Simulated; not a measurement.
```xyz
9

Ga   -0.1254   -0.1100   -0.0560
H     0.0693   -0.0588    1.5059
O     1.2945   -0.4567   -1.0952
H     2.1283   -0.6312   -0.6435
C    -1.7789    0.0479   -1.0785
H    -2.2969   -0.9249   -1.0447
H    -2.4583    0.8131   -0.6729
H    -1.5492    0.2832   -2.1279
H     0.2955    0.0854    3.3521
```

Level of theory: UKS PBE0-D4/def2-SVP.

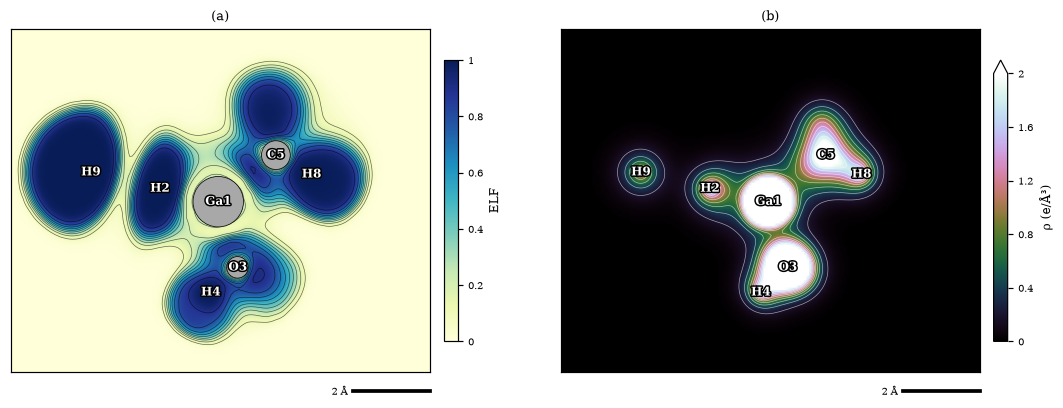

CH5GaO···H (doublet). (a) electron localisation function; (b) total electron density on the plane of atoms Ga1, O3 and H4. Grey discs cover the atomic cores in the ELF map.

Question: What do the fields say about this system?

Answer: The section cuts through Ga, H, O and C sites. H2···H9 (1.87 Å): the density falls to about 0.13 e/Å³ on the way; the ELF dips to about 0.20 between them. Ga–O (1.79 Å): ρ at the midpoint is about 0.86 e/Å³; the ELF peaks at about 0.85 in the valence shell of O, 0.6 Å from its nucleus, and is about 0.25 at the midpoint. C–Ga (1.95 Å): the density is about 0.8 e/Å³ at the midpoint; the ELF peaks at about 0.90 in the valence shell of C, 0.7 Å from its nucleus, and is about 0.55 at the midpoint. O–H (0.96 Å): ρ at the midpoint is about 3.6 e/Å³; the ELF climbs to about 1 towards the hydrogen, as it does in any bond to H: an ordinary covalent bond to hydrogen. C–H (1.10 Å): ρ at the midpoint is about 1.9 e/Å³; the ELF climbs to about 1 towards the hydrogen: a covalent bond by its length. The ELF also peaks beside O3, away from the bonds: non-bonding electrons, paired or unpaired.

Run time: the PBE0-D4/def2-SVP relaxation behind this (9 atoms in its input) took 19 s of wall time on 4 threads of Arm Neoverse V1, with a peak memory of 0.26 GiB. The command was `dft run input.yaml --threads 4 --pin off --max-ram 5120MiB --backend cpu --events-out ev --progress --plain --runs-dir out`. The host was shared, so the time is rough. The program was a development build.
